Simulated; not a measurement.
# C2H10FNOSi2: molecular dynamics, part 2 of 2

The plan is to follow the molecule's vibrations and see whether its bonds hold. The start is relaxed first. Runs: 150 steps of 0.25 fs under a Nosé-Hoover thermostat at 500 K; 150 steps of 0.5 fs at constant energy, with velocities drawn for 200 K. SMILES of the start: CN(C)[Si@@H](F)O[SiH3].

RKS PBE/STO-3G. The steps go on from the part before.

### 7 Snapshots as a file

Extended XYZ, with forces in eV/Å:

```xyz
17
time_fs=6.2 T=286 dE=0.4155
Si   -0.078    0.232    0.562    0.199   -1.403    0.332
F    -0.938   -0.083    1.972    0.553    0.329   -0.617
H     1.371    0.561    0.594   -0.544    0.032    0.233
N    -0.845    1.581   -0.195   -1.131    1.534   -0.097
C    -2.345    1.633   -0.392    1.154   -0.451    0.276
H    -2.793    1.093    0.465   -0.304   -0.022    0.052
H    -2.753    2.688   -0.408    0.357   -0.699   -0.274
H    -2.554    1.057   -1.324   -0.804    0.464   -0.137
C    -0.123    2.345   -1.255   -1.184   -1.524   -0.269
H    -0.264    1.855   -2.274    0.422    0.462    0.498
H    -0.504    3.372   -1.325   -0.015    0.577    0.042
H     0.910    2.314   -0.933    1.266    0.358   -0.336
O    -0.129   -1.242   -0.321    0.630    0.938   -0.213
Si   -1.386   -2.333    0.002    0.505    0.261    0.526
H    -1.062   -2.818    1.365   -0.737   -0.325   -0.337
H    -2.692   -1.645   -0.080    0.035   -0.574    0.088
H    -1.183   -3.381   -1.006   -0.400    0.044    0.234
17
time_fs=12.5 T=329 dE=0.3334
Si   -0.080    0.230    0.556   -1.159   -1.247    0.319
F    -0.974   -0.089    1.954    0.765    0.407   -0.755
H     1.327    0.550    0.543    0.454    0.244    0.373
N    -0.849    1.573   -0.229   -0.367    0.424    0.341
C    -2.324    1.677   -0.351   -0.337   -1.224   -0.601
H    -2.820    1.145    0.495    0.180    0.169   -0.082
H    -2.686    2.707   -0.384    0.016    0.966    0.330
H    -2.731    1.230   -1.305    0.228   -0.107    0.272
C    -0.115    2.334   -1.244    2.139    1.764    0.565
H    -0.183    1.941   -2.266   -0.329   -0.320   -0.812
H    -0.445    3.430   -1.273    0.192   -1.020    0.016
H     1.030    2.346   -1.009   -1.866   -0.074   -0.143
O    -0.160   -1.218   -0.339    0.581    0.510   -0.404
Si   -1.357   -2.359    0.021    0.447    0.341    0.382
H    -1.049   -2.786    1.370   -0.421   -0.517    0.372
H    -2.698   -1.804   -0.057   -0.357   -0.155   -0.009
H    -1.151   -3.455   -0.904   -0.166   -0.162   -0.164
17
time_fs=18.8 T=320 dE=0.3509
Si   -0.094    0.213    0.554    0.150    0.907    0.168
F    -0.996   -0.087    1.922    0.437    0.163   -0.275
H     1.359    0.600    0.621   -0.845   -0.278    0.213
N    -0.862    1.576   -0.254    1.115   -0.976    0.434
C    -2.314    1.710   -0.327   -1.075    1.915    0.118
H    -2.811    1.224    0.539    0.222   -0.119    0.124
H    -2.556    2.820   -0.266   -0.069   -0.713    0.062
H    -2.861    1.370   -1.238    0.409   -0.406   -0.332
C    -0.080    2.346   -1.241   -1.663   -0.433   -1.478
H    -0.182    2.005   -2.320   -0.171    0.021    0.565
H    -0.394    3.384   -1.223   -0.447    1.147   -0.065
H     0.968    2.354   -1.051    1.810   -0.344    0.789
O    -0.178   -1.183   -0.367    0.037   -1.029   -0.451
Si   -1.323   -2.382    0.046   -1.106   -0.779    0.689
H    -1.190   -2.905    1.431    0.200    0.255   -0.467
H    -2.771   -2.020   -0.037    0.741    0.202   -0.125
H    -1.175   -3.549   -0.838    0.256    0.468    0.029
17
time_fs=25.0 T=308 dE=0.3734
Si   -0.111    0.205    0.554   -1.012    0.824   -0.486
F    -1.010   -0.083    1.886   -0.308   -0.167    0.571
H     1.242    0.595    0.791    0.915    0.084    0.087
N    -0.850    1.560   -0.270    0.271    0.255   -0.236
C    -2.329    1.776   -0.301    1.069   -0.127    0.545
H    -2.735    1.269    0.598   -0.284   -0.253   -0.128
H    -2.482    2.861   -0.125   -0.562    0.199   -0.507
H    -2.844    1.402   -1.227    0.014    0.321    0.215
C    -0.059    2.369   -1.258   -0.487    0.111    0.773
H    -0.242    2.036   -2.319    0.444    0.081    0.242
H    -0.396    3.452   -1.197    0.477   -0.618   -0.051
H     1.031    2.273   -0.954   -0.779    0.240   -0.676
O    -0.195   -1.171   -0.404   -0.168   -1.451   -0.058
Si   -1.300   -2.413    0.079    0.042   -0.146   -0.312
H    -1.262   -2.970    1.409    0.552    0.100    0.580
H    -2.702   -2.149   -0.068   -0.609    0.704   -0.214
H    -1.108   -3.538   -0.800    0.424   -0.154   -0.345
17
time_fs=31.2 T=321 dE=0.3504
Si   -0.135    0.208    0.548    1.466    0.192   -0.516
F    -1.029   -0.081    1.860   -0.882   -0.301    1.063
H     1.284    0.577    0.953   -0.912   -0.328   -0.625
N    -0.832    1.550   -0.291   -0.960    1.650   -0.249
C    -2.317    1.845   -0.257    0.857   -1.269   -0.001
H    -2.732    1.255    0.599   -0.107    0.323   -0.228
H    -2.567    2.917   -0.132    0.261    0.222    0.198
H    -2.824    1.505   -1.191   -0.127   -0.018   -0.030
C    -0.061    2.387   -1.256    1.166   -0.432    1.503
H    -0.186    2.074   -2.295   -0.239   -0.160   -0.996
H    -0.300    3.475   -1.177   -0.046   -0.151    0.054
H     1.036    2.236   -0.999   -0.767    0.361   -0.337
O    -0.215   -1.190   -0.442    0.041   -0.372    0.639
Si   -1.279   -2.447    0.109   -0.343   -0.075   -0.806
H    -1.158   -2.969    1.496    0.062    0.351   -0.452
H    -2.714   -2.074   -0.148    0.803   -0.236    0.307
H    -0.919   -3.532   -0.834   -0.271    0.243    0.474
17
time_fs=37.5 T=222 dE=0.5436
Si   -0.147    0.212    0.534   -1.305   -1.225   -1.121
F    -1.065   -0.085    1.853   -0.516   -0.082    0.485
H     1.179    0.486    0.945    1.321    0.373   -0.024
N    -0.835    1.579   -0.315   -0.142    0.223    0.975
C    -2.282    1.888   -0.218   -0.776    0.407   -1.179
H    -2.778    1.303    0.578    0.265   -0.044    0.436
H    -2.561    2.981   -0.094    0.741   -0.546    0.344
H    -2.834    1.611   -1.153    0.072   -0.141   -0.136
C    -0.051    2.389   -1.239   -0.854   -0.130   -2.302
H    -0.174    2.130   -2.361   -0.322    0.275    1.153
H    -0.233    3.467   -1.141   -0.474    0.645    0.089
H     1.003    2.278   -1.092    1.700   -0.482    0.706
O    -0.234   -1.217   -0.465    0.439    0.802    0.889
Si   -1.259   -2.480    0.129    1.551    1.095   -0.663
H    -1.023   -2.873    1.503   -0.221   -0.149    0.358
H    -2.588   -2.040   -0.147   -1.138   -0.242    0.145
H    -0.798   -3.508   -0.763   -0.343   -0.780   -0.155
```

On run 1: Against a set 500 K the second half averages 297 K with a spread of 35 K; 23 meV/atom has gone into potential energy, and a thermostat that acts over some 300 fs has not made it up in 38 fs. The conserved energy strays from its start by at most 0.06 meV/atom, 0.2 % of the mean kinetic energy, which is good for a step of 0.25 fs. No bond forms or breaks.

### 8 Run 2

150 steps of 0.5 fs at constant energy, with velocities drawn for 200 K, starting from the last frame of an earlier run, with new velocities.

Input file input.yaml:

```yaml
crystal:
  periodic: [false, false, false]
  atoms:
    - { symbol: Si, position_ang: [-0.147375, 0.212471, 0.534103] }
    - { symbol: F, position_ang: [-1.06504, -0.085179, 1.852845] }
    - { symbol: H, position_ang: [1.178529, 0.486524, 0.945151] }
    - { symbol: "N", position_ang: [-0.835329, 1.57846, -0.314967] }
    - { symbol: C, position_ang: [-2.282318, 1.887562, -0.217906] }
    - { symbol: H, position_ang: [-2.777902, 1.303217, 0.57845] }
    - { symbol: H, position_ang: [-2.56047, 2.980823, -0.094379] }
    - { symbol: H, position_ang: [-2.833738, 1.610695, -1.152453] }
    - { symbol: C, position_ang: [-0.050981, 2.389488, -1.238823] }
    - { symbol: H, position_ang: [-0.173986, 2.130002, -2.360757] }
    - { symbol: H, position_ang: [-0.233332, 3.466584, -1.141458] }
    - { symbol: H, position_ang: [1.002974, 2.277907, -1.092387] }
    - { symbol: O, position_ang: [-0.233598, -1.216965, -0.465399] }
    - { symbol: Si, position_ang: [-1.25899, -2.480004, 0.128612] }
    - { symbol: H, position_ang: [-1.022628, -2.872766, 1.502899] }
    - { symbol: H, position_ang: [-2.587632, -2.039738, -0.147382] }
    - { symbol: H, position_ang: [-0.797668, -3.50825, -0.763099] }
basis:
  gaussian: { orbitals: STO-3G }
hamiltonian:
  xc: pbe
md:
  timestep: 0.5
  n_steps: 150
  ensemble: nve
  temperature: 200.0
  initial_velocities: maxwell_boltzmann
  seed: 597284
```

Command:

```bash
$ dft run input.yaml --threads 1 --pin off --max-ram 2048MiB --backend cpu --events-out ev --progress --plain --runs-dir out
```

Log (excerpt; [...] marks lines left out):

```text
Warning: RAYON_NUM_THREADS=1 ignored (pool sized by the plan → 1); use --threads N
[...]
Functional definition: PBE
[...]
768 factors; integrals over basis functions are off by at most 1.1e-5 eV
[...]
mean field -23933.04994761 eV, -879.5233631706 hartree, gradient 6.0e-5 eV, S^2 0.000000; 0 other end points of the search recorded, 0 dependent functions left out
[...]
reference -23933.04997665 eV, -879.5233642381 hartree; 37, 37 occupied and 16, 16 virtual orbitals, 768 factors
md step     0: t =     0.00 fs  T =   200.0 K  F+E_penalty+E_count = -23933.04994761 eV  E_kin = 0.387780 eV  conserved = -23932.66216761 eV  (24 SCF iters)
[...]
md step    18: t =     9.00 fs  T =   250.4 K  F+E_penalty+E_count = -23933.14851359 eV  E_kin = 0.485478 eV  conserved = -23932.66303563 eV  (27 SCF iters)
[...]
md step    36: t =    18.00 fs  T =   189.6 K  F+E_penalty+E_count = -23933.02987937 eV  E_kin = 0.367687 eV  conserved = -23932.66219214 eV  (26 SCF iters)
[...]
md step    54: t =    27.00 fs  T =   244.4 K  F+E_penalty+E_count = -23933.13607444 eV  E_kin = 0.473891 eV  conserved = -23932.66218353 eV  (28 SCF iters)
[...]
md step    72: t =    36.00 fs  T =   295.2 K  F+E_penalty+E_count = -23933.23540578 eV  E_kin = 0.572326 eV  conserved = -23932.66307949 eV  (26 SCF iters)
md step    73: t =    36.50 fs  T =   291.2 K  F+E_penalty+E_count = -23933.22750833 eV  E_kin = 0.564624 eV  conserved = -23932.66288423 eV  (26 SCF iters)
```

### 9 The output, continued: dynamics from the last frame of an earlier run

Output, continued (excerpt; [...] marks lines left out):

```text
md step    74: t =    37.00 fs  T =   284.7 K  F+E_penalty+E_count = -23933.21473268 eV  E_kin = 0.551977 eV  conserved = -23932.66275534 eV  (25 SCF iters)
[...]
md step    93: t =    46.50 fs  T =   220.0 K  F+E_penalty+E_count = -23933.08866230 eV  E_kin = 0.426553 eV  conserved = -23932.66210942 eV  (25 SCF iters)
[...]
md step   112: t =    56.00 fs  T =   290.5 K  F+E_penalty+E_count = -23933.22600378 eV  E_kin = 0.563170 eV  conserved = -23932.66283366 eV  (26 SCF iters)
[...]
md step   131: t =    65.50 fs  T =   185.7 K  F+E_penalty+E_count = -23933.02263947 eV  E_kin = 0.360140 eV  conserved = -23932.66249915 eV  (26 SCF iters)
[...]
md step   149: t =    74.50 fs  T =   284.5 K  F+E_penalty+E_count = -23933.21552120 eV  E_kin = 0.551663 eV  conserved = -23932.66385827 eV  (25 SCF iters)
[...]
Atom 7 at    -2.527175     1.266895    -1.408134 Å, force    -0.118173     0.125156    -0.126291 eV/Å
Atom 8 at    -0.027937     2.476104    -1.153393 Å, force     0.034695     0.319457     1.487512 eV/Å
Atom 9 at    -0.278948     2.077115    -2.135967 Å, force     0.236195    -0.404567    -1.082289 eV/Å
Atom 10 at    -0.320239     3.558728    -1.165475 Å, force     0.429345    -0.213305     0.045832 eV/Å
Atom 11 at     1.065232     2.331478    -0.888132 Å, force    -0.818342     0.401797    -0.595716 eV/Å
Atom 12 at    -0.256873    -1.257154    -0.474960 Å, force     0.308287     0.899965    -0.373840 eV/Å
Atom 13 at    -1.282590    -2.423063     0.225682 Å, force    -1.475569    -0.272499     0.944081 eV/Å
Atom 14 at    -0.671753    -3.107722     1.337659 Å, force     0.465970    -0.184948     0.331455 eV/Å
Atom 15 at    -2.628231    -2.086509     0.758738 Å, force     0.468575     0.351164    -0.342953 eV/Å
Atom 16 at    -1.612341    -3.452603    -0.733174 Å, force     0.354243    -0.038487    -0.556888 eV/Å
Dipole moment:     0.048947     0.215200    -0.152832 e Å
```

It took 20 min on 1 thread of Arm Neoverse N1, shared host; peak memory 0.11 GiB.

### 10 The trajectory

The trajectory, every 11 steps (energies from step 0):

| time (fs) | T (K) | potential energy change (meV/atom) | total energy change (meV/atom) |
| --- | --- | --- | --- |
| 0.0 | 200 | 0.0 | 0.00 |
| 5.5 | 228 | -3.2 | -0.02 |
| 11.0 | 244 | -5.1 | -0.04 |
| 16.5 | 207 | -0.8 | -0.02 |
| 22.0 | 281 | -9.3 | -0.06 |
| 27.5 | 239 | -4.5 | -0.01 |
| 33.0 | 244 | -5.0 | -0.02 |
| 38.5 | 257 | -6.5 | -0.03 |
| 44.0 | 226 | -3.0 | -0.04 |
| 49.5 | 264 | -7.4 | -0.05 |
| 55.0 | 317 | -13.4 | -0.08 |
| 60.5 | 171 | 3.3 | -0.02 |
| 66.0 | 190 | 1.1 | 0.00 |
| 71.5 | 216 | -1.9 | 0.02 |
| 75.0 | 289 | -10.2 | -0.10 |

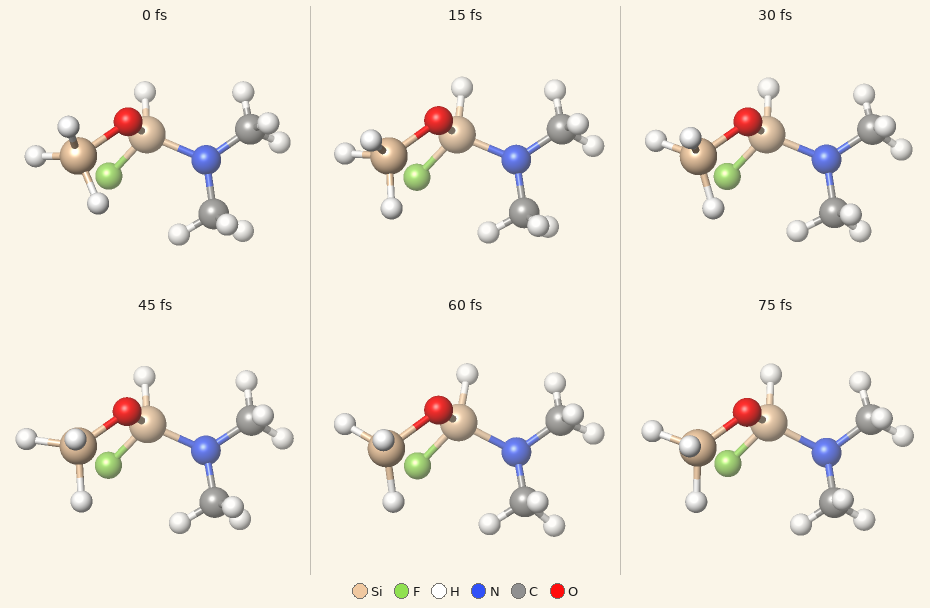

The system at six times, viewed from a chosen angle. Sticks join atoms within a bonding distance in each frame.

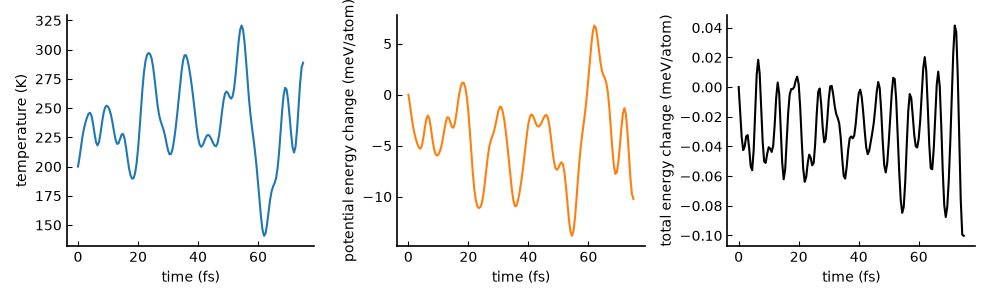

Traces against time; each panel has its own scale.

### 11 Frames from the trajectory

Positions (Å) and forces (eV/Å):

```xyz
17
time_fs=12.5 T=223 dE=-0.0451
Si   -0.149    0.225    0.540   -1.473   -1.856   -1.317
F    -1.098   -0.131    1.869    0.415    0.291   -0.489
H     1.231    0.488    0.705    1.206    0.327    0.396
N    -0.820    1.598   -0.287    0.303    0.312   -0.321
C    -2.281    1.870   -0.264    0.673   -1.967    1.418
H    -2.712    1.262    0.589    0.157    0.270   -0.667
H    -2.395    2.892    0.026   -0.755    1.911    0.014
H    -2.841    1.622   -1.180   -0.158    0.082   -0.542
C    -0.035    2.432   -1.263   -0.553   -1.561   -0.405
H    -0.238    2.121   -2.352    0.547    0.162    0.981
H    -0.351    3.472   -1.197   -0.152    0.990    0.207
H     1.051    2.355   -1.009   -0.240   -0.005   -0.344
O    -0.210   -1.233   -0.503   -0.319    0.821    1.121
Si   -1.256   -2.457    0.139    0.284   -0.161   -0.116
H    -0.971   -2.864    1.484    0.430   -0.103    0.683
H    -2.678   -2.292    0.170   -0.762    0.708   -0.164
H    -1.118   -3.645   -0.660    0.397   -0.223   -0.454
17
time_fs=25.0 T=286 dE=-0.1669
Si   -0.158    0.173    0.497   -1.241    1.336    0.560
F    -1.105   -0.157    1.853    0.600    0.333   -0.808
H     1.204    0.541    0.688    1.073    0.027    0.336
N    -0.795    1.640   -0.262   -0.354   -0.304    0.933
C    -2.263    1.864   -0.270    0.465   -1.040   -1.072
H    -2.718    1.189    0.479   -0.254   -0.025    0.019
H    -2.554    2.891   -0.065   -0.046    1.089    0.530
H    -2.671    1.657   -1.288   -0.417   -0.280    0.094
C    -0.063    2.446   -1.256    1.603    0.670    1.216
H    -0.169    2.084   -2.295   -0.190   -0.008   -0.614
H    -0.408    3.531   -1.193    0.404   -0.854   -0.233
H     1.067    2.393   -0.998   -1.513    0.244   -0.420
O    -0.213   -1.192   -0.453   -0.521   -1.570   -0.674
Si   -1.258   -2.452    0.158    0.898    1.220   -0.243
H    -0.711   -2.807    1.428    0.043   -0.567    0.818
H    -2.621   -2.014    0.334   -0.530   -0.020   -0.033
H    -1.176   -3.586   -0.722   -0.020   -0.249   -0.410
17
time_fs=37.5 T=277 dE=-0.1491
Si   -0.169    0.176    0.479    0.280   -0.211   -0.150
F    -1.077   -0.161    1.789   -0.627   -0.191    0.720
H     1.198    0.376    0.870    0.738    0.370   -0.099
N    -0.792    1.669   -0.179   -0.006    0.420   -0.781
C    -2.261    1.839   -0.322   -0.818    1.689   -0.319
H    -2.793    1.195    0.371   -0.241   -0.663    0.930
H    -2.560    2.918   -0.049    0.352   -1.127   -0.418
H    -2.739    1.620   -1.323    0.697    0.131    0.095
C    -0.065    2.443   -1.228    0.331    2.071    0.415
H    -0.202    2.095   -2.263   -0.324   -0.435   -0.584
H    -0.403    3.555   -1.231    0.273   -1.537    0.164
H     1.043    2.481   -1.067   -0.365   -0.307    0.325
O    -0.247   -1.245   -0.447    1.026    1.138   -0.524
Si   -1.239   -2.427    0.193   -0.756   -0.187   -0.648
H    -0.750   -3.080    1.369    0.144   -0.295    0.744
H    -2.571   -1.884    0.370   -0.467   -0.268    0.270
H    -1.237   -3.365   -0.899   -0.236   -0.598   -0.140
17
time_fs=50.0 T=263 dE=-0.1221
Si   -0.140    0.195    0.466   -0.059    0.060   -0.165
F    -1.085   -0.176    1.765   -0.052   -0.204    0.254
H     1.262    0.465    0.749    0.214    0.108    0.018
N    -0.797    1.722   -0.134   -0.462   -0.300    0.341
C    -2.290    1.821   -0.354    0.584    0.774    0.411
H    -2.799    1.146    0.396    0.104    0.408   -0.644
H    -2.588    2.918   -0.146    0.013   -1.425   -0.483
H    -2.522    1.536   -1.424   -0.489    0.188    0.594
C    -0.054    2.455   -1.201   -2.212   -0.942   -0.499
H    -0.304    2.020   -2.224    0.640    0.414    0.471
H    -0.417    3.496   -1.196    0.281    0.518   -0.091
H     0.984    2.372   -0.947    1.621    0.197   -0.175
O    -0.216   -1.241   -0.487   -0.257   -0.082    0.448
Si   -1.258   -2.437    0.220   -1.013    0.240   -0.683
H    -0.859   -3.237    1.327    0.947   -0.230    0.799
H    -2.623   -2.109    0.603   -0.094    0.619   -0.064
H    -1.488   -3.374   -0.843    0.233   -0.343   -0.531
17
time_fs=62.5 T=143 dE=0.1110
Si   -0.102    0.213    0.451   -1.024   -0.460    0.382
F    -1.094   -0.203    1.760    0.975    0.352   -0.487
H     1.306    0.634    0.571   -0.160   -0.303    0.217
N    -0.826    1.762   -0.085    0.509    0.017   -0.462
C    -2.275    1.799   -0.386   -1.805   -1.764    0.242
H    -2.844    1.134    0.362    0.796    0.853   -0.732
H    -2.737    2.793   -0.348    0.193    0.852    0.448
H    -2.590    1.434   -1.406    0.486   -0.215    0.129
C    -0.060    2.458   -1.168    1.169   -1.953   -0.993
H    -0.181    2.051   -2.221   -0.491    0.157    0.608
H    -0.243    3.501   -1.202   -0.957    2.197   -0.031
H     1.034    2.396   -1.024    0.178   -0.329    0.609
O    -0.199   -1.229   -0.497   -0.920   -0.513    0.380
Si   -1.311   -2.471    0.234    1.493    2.825   -1.138
H    -0.453   -2.993    1.238    0.019   -0.843    1.060
H    -2.552   -1.867    0.721   -0.159   -0.531   -0.021
H    -1.474   -3.422   -0.835   -0.300   -0.344   -0.211
17
time_fs=75.0 T=289 dE=-0.1739
Si   -0.117    0.212    0.449    0.357   -0.206   -0.511
F    -1.041   -0.211    1.731   -0.167   -0.124    0.788
H     1.333    0.489    0.677   -0.645   -0.083   -0.092
N    -0.824    1.785   -0.066   -0.160   -0.737   -0.169
C    -2.315    1.747   -0.427    1.815   -0.663    0.203
H    -2.842    1.204    0.366   -0.306   -0.312    0.358
H    -2.631    2.778   -0.413   -0.778    1.141   -0.307
H    -2.527    1.267   -1.408   -0.118    0.125   -0.126
C    -0.028    2.476   -1.153    0.035    0.320    1.488
H    -0.279    2.077   -2.136    0.236   -0.405   -1.082
H    -0.320    3.559   -1.165    0.429   -0.213    0.046
H     1.065    2.332   -0.888   -0.818    0.402   -0.596
O    -0.257   -1.257   -0.475    0.308    0.900   -0.374
Si   -1.283   -2.423    0.226   -1.476   -0.273    0.944
H    -0.672   -3.108    1.338    0.466   -0.185    0.332
H    -2.628   -2.087    0.759    0.469    0.351   -0.343
H    -1.612   -3.453   -0.733    0.354   -0.038   -0.557
```

Reading of run 2. The temperature starts at 200 K and averages 234 K in the second half, where it ranges from 141 to 321 K; the start was no minimum (force components up to 2.3 eV/Å), and the potential energy that it sheds (4 meV/atom) turns into motion, which in so few atoms is no thermal temperature. The total energy strays from its start by at most 0.10 meV/atom, 0.4 % of the mean kinetic energy, which is good for a step of 0.5 fs. The bonding pattern survives the run.

### 12 Results

This closing draws on all 2 parts.

| quantity | value |
| --- | --- |
| relaxation of the start | 35 moves, 0.500 eV lower |
| run 1: length | 150 steps of 0.25 fs |
| run 1: temperature, first and last step | 500 and 222 K |
| run 1: temperature, second half | mean 297 K, from 222 to 367 K |
| run 1: potential energy, second half | +23 meV/atom from this run's first step |
| run 1: largest change of the conserved energy | 0.06 meV/atom |
| run 1: bonds formed or broken | 0 |
| run 2: length | 150 steps of 0.5 fs |
| run 2: temperature, first and last step | 200 and 289 K |
| run 2: temperature, second half | mean 234 K, from 141 to 321 K |
| run 2: potential energy, second half | -4 meV/atom from this run's first step |
| run 2: largest change of the total energy | 0.10 meV/atom |
| run 2: bonds formed or broken | 0 |

What this shows: Mean temperatures of the second halves: 297 K, 234 K. No bond formed or broke in any run. 75 fs on 17 atoms is far too short and small for converged averages. The nuclei move classically, without zero-point motion, which matters most for hydrogen. The basis is very small, so the numbers are rough.
